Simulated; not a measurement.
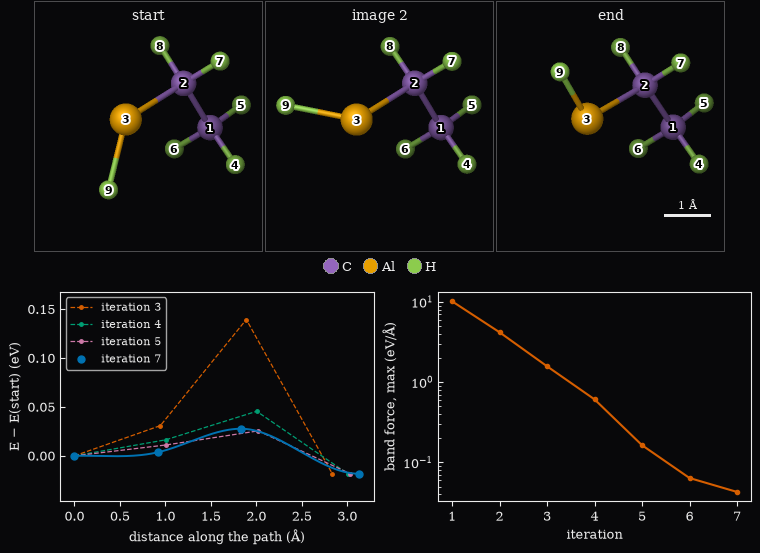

A nudged-elastic-band calculation for C₂H₆Al (multiplicity 2). Images are numbered from 0 (start) to 3 (end). The plot follows the band through its iterations. The picture is a ball-and-stick view, seen from a free direction.

Theory: UKS BHLYP-D4/def2-SVP. Set-up: 2 movable images; climbing image; force threshold 0.05 eV/Å; iteration limit 60; starting path through a guess of the saddle point.

Question: Judge this run.

Answer: The run is converged, with reservations. The band converged in 7 iterations. The largest component of the band force went from 10 to 0.043 eV/Å. The climbing image converged on the top of the path. Its curvatures weren't checked. So low a barrier is close to what the force threshold can resolve. So few images resolve the path coarsely. The first iteration put the highest image at 1.933 eV. The energy climbs by 0.028 eV to image 2 and then falls by 0.046 eV, so the end point sits at −0.018 eV.

The BHLYP-D4/def2-SVP path search behind this (9 atoms in its input) took 27 s of wall time on 2 threads of Intel Xeon Platinum 8488C (Sapphire Rapids), with a peak memory of 0.2 GiB. The host was shared with other jobs. The program was a development build.
